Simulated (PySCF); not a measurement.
Run report: C4H3F2NO, excited-state calculation

- system: C4H3F2NO
- method: TDDFT PBE0/def2-SVPD, vertical, gas phase, core orbitals frozen in the response (PySCF 2.14.0)

The geometry comes from this level: GFN2-xTB.

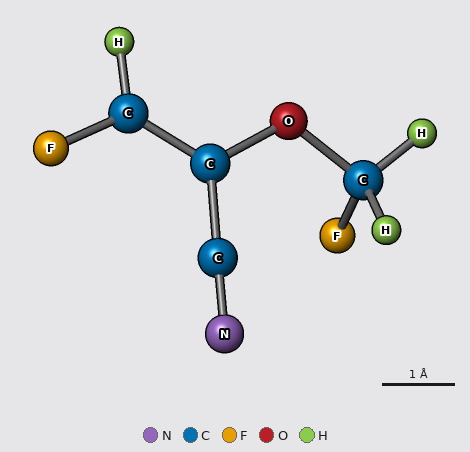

The structure as given in the input (ball-and-stick view, seen at a tilt). Bond lengths as drawn: C–C 1.34 to 1.42 Å, C–F 1.33 to 1.37 Å, C–H 1.08 to 1.10 Å, C–N 1.15 Å and C–O 1.38 Å.

**Input file**
```
{"job": {"kind": "uv", "xc": "PBE0", "basis": "def2-SVPD", "nstates": 6, "ntriplets": 2}, "charge": 0, "multiplicity": 1}
N      0.220707     2.302178    -1.018966
C      0.418903     1.272393    -0.559090
C      0.653227    -0.003518     0.020403
C      1.866985    -0.568641    -0.003886
F      2.916293     0.045915    -0.543743
O     -0.372895    -0.676565     0.647281
C     -1.659170    -0.259849     0.379658
F     -2.015849    -0.589898    -0.898407
H      2.091814    -1.534871     0.420045
H     -1.797381     0.828261     0.472233
H     -2.317211    -0.812736     1.058509
```

The first line tells a small driver script what to run in PySCF; the rest is the geometry in Å.

Run on 1 CPU thread, shared host.

Run as:
```bash
OMP_NUM_THREADS=1 python <driver script> task.json out
```

**What the program printed**
```
coarse grid: 10528 points
cycle   1  E = -482.7831683787  dE =  1.304e+00  |g| = 7.727e-01  |ddm| = 4.999e+00
cycle   2  E = -482.5098502089  dE =  2.733e-01  |g| = 1.388e+00  |ddm| = 2.541e+00
cycle   3  E = -482.8854870751  dE = -3.756e-01  |g| = 2.554e-01  |ddm| = 1.971e+00
cycle   4  E = -482.8980892598  dE = -1.260e-02  |g| = 8.128e-02  |ddm| = 3.371e-01
cycle   5  E = -482.8993752039  dE = -1.286e-03  |g| = 1.430e-02  |ddm| = 1.049e-01
cycle   6  E = -482.8994079208  dE = -3.272e-05  |g| = 7.184e-03  |ddm| = 2.884e-02
cycle   7  E = -482.8994193894  dE = -1.147e-05  |g| = 1.936e-03  |ddm| = 1.033e-02
cycle   8  E = -482.8994202353  dE = -8.459e-07  |g| = 3.170e-04  |ddm| = 2.519e-03
final grid: 106360 points
cycle   9  E = -482.9695297658  dE = -2.781e-05  |g| = 9.591e-03  |ddm| = 8.038e-02
cycle  10  E = -482.9695114913  dE =  1.827e-05  |g| = 1.407e-02  |ddm| = 2.695e-02
cycle  11  E = -482.9695468483  dE = -3.536e-05  |g| = 1.139e-03  |ddm| = 1.519e-02
cycle  12  E = -482.9695471059  dE = -2.576e-07  |g| = 4.943e-04  |ddm| = 1.871e-03
cycle  13  E = -482.9695471511  dE = -4.518e-08  |g| = 1.705e-04  |ddm| = 7.119e-04
cycle  14  E = -482.9695471558  dE = -4.770e-09  |g| = 7.780e-05  |ddm| = 2.493e-04
cycle  15  E = -482.9695471571  dE = -1.251e-09  |g| = 1.679e-05  |ddm| = 1.005e-04
cycle  16  E = -482.9695471572  dE = -5.787e-11  |g| = 5.549e-06  |ddm| = 2.994e-05
```

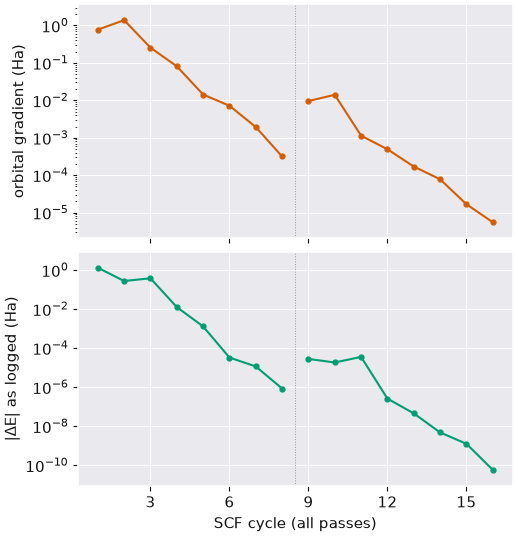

Convergence of the self-consistent field: orbital gradient and size of the energy change against the SCF cycle. The dotted line marks the change from a coarse to the final integration grid. The first 8 cycles use a coarse grid, the final grid takes over at cycle 9, and the field converges after 16 cycles in all.

```
converged SCF energy = -482.9695471572

Static polarisability (au): isotropic 59.247, principal 40.931 61.260 75.551

Singlet excitations
state   eV       nm        f      main configurations
  1   5.7031    217.4   0.01265   H->L+1 0.94
  2   5.8349    212.5   0.28454   H->L 0.90
  3   6.9576    178.2   0.00191   H-2->L 0.84
  4   7.2735    170.5   0.00866   H-1->L 0.79
  5   7.3218    169.3   0.00475   H->L+2 0.90
  6   7.5383    164.5   0.01392   H-3->L 0.66, H-2->L+1 0.15

Triplet excitations (Tamm-Dancoff, eV): 3.3317 5.3903
```

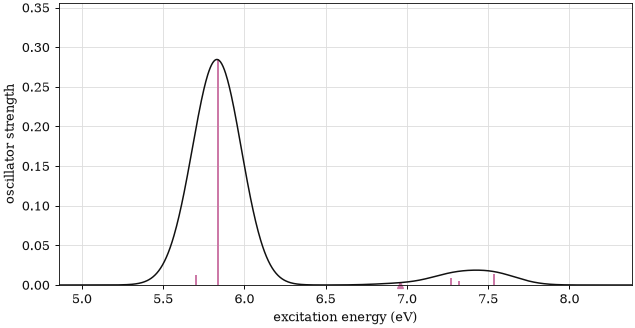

Computed excitations as sticks (degenerate states added up, dark ones marked on the axis), with a Gaussian envelope of 0.35 eV full width at half maximum, scaled to the tallest. Of the 6 states the lowest lies at 5.70 eV (f = 0.013); the strongest line is at 5.83 eV, or 212 nm (f = 0.285).

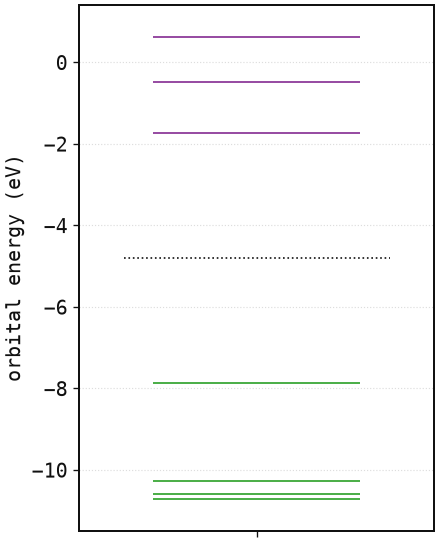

Orbital energies near the frontier; the dotted line parts filled from empty levels, and levels within 0.02 eV of each other stand side by side. Highest filled −7.87 eV, lowest empty −1.73 eV, 6.14 eV apart.

**Summary**

| quantity | value |
| --- | --- |
| outcome | converged |
| total energy | −482.969547 hartree |
| HOMO | −7.87 eV |
| LUMO | −1.73 eV |
| dipole moment | 3.68 D |
| mean polarisability | 59.25 a.u. |
| lowest singlet excitation | 5.70 eV |
| wall time | 26 s |
| peak memory | 0.79 GiB |

Hardware used: one thread of AMD EPYC 7B13. The machine was shared with other jobs.
